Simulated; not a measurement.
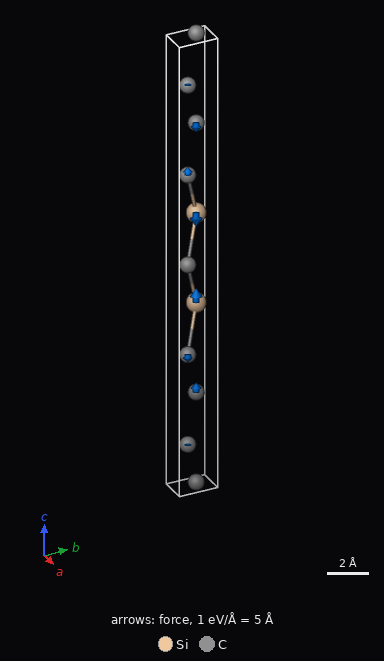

Starting geometry of crystalline SiC$_{4}$ (a generated structure, set up in P-6m2) (coarse preliminary run) with the computed forces as blue arrows. Style: ball-and-stick. Shown: the cell of the calculation, slightly off an axis.

Theory: DFT PBE, scalar-relativistic, plane waves, PAW. (plane-wave cutoff 420 eV; k-point mesh 6 × 6 × 1; occupations gaussian; smearing width 0.1 eV; no spin polarisation; cell and atoms relaxed; force threshold 0.04 eV/Å; at most 70 steps)

**What follows when this structure is relaxed?**

It isn't relaxed: the largest force vector, on Si atoms, is 0.14 eV/Å. The final displacements follow the starting forces only in part (cosine between the two patterns 0.77). The largest moves relative to the cell, 1.51 Å, are those of C atoms. Largest moves by element: C 1.51 Å, Si 0.95 Å. The volume changes by −6.5 %, with a = b 2.605 → 2.552 Å (−2.0 %), c 22.611 → 22.032 Å (−2.6 %). Near-neighbour distances that change, for instance: C–C 4.522 → 1.623 Å, C–Si 2.716 → 4.892 Å, Si–Si 4.522 → 2.508 Å, C–C 2.716 → 1.473 Å. New near contacts form: C–C (2.72 → 1.47 Å), C–C (2.72 → 1.68 Å), C–C (4.52 → 1.62 Å). The space group stays P-6m2 (No. 187). Over 24 accepted moves (25 points after the start) the energy falls by 31.406 eV per cell of the calculation. Largest force component: 0.14 eV/Å at the start, 0.039 eV/Å at the end. The pressure goes from −24.08 to −0.08 GPa. The SCF was repeated once at an unchanged geometry on a basis and grid sized afresh for the cell, which shifted the energy by 14.5 meV per cell of the calculation at most.

Limits of the set-up: the k-point mesh may be coarse for a cell with partly filled bands.

Time and hardware: the PBE cell relaxation behind this (10 atoms in its input) took 1.7 min (wall time) on one thread of Intel Xeon at 2.7 GHz, with a peak memory of 0.38 GiB. Command: `dft run input.yaml --threads 1 --pin off --max-ram 2560MiB --backend cpu --events-out ev --progress --plain --runs-dir out`. The host was shared, and the program was a development build.
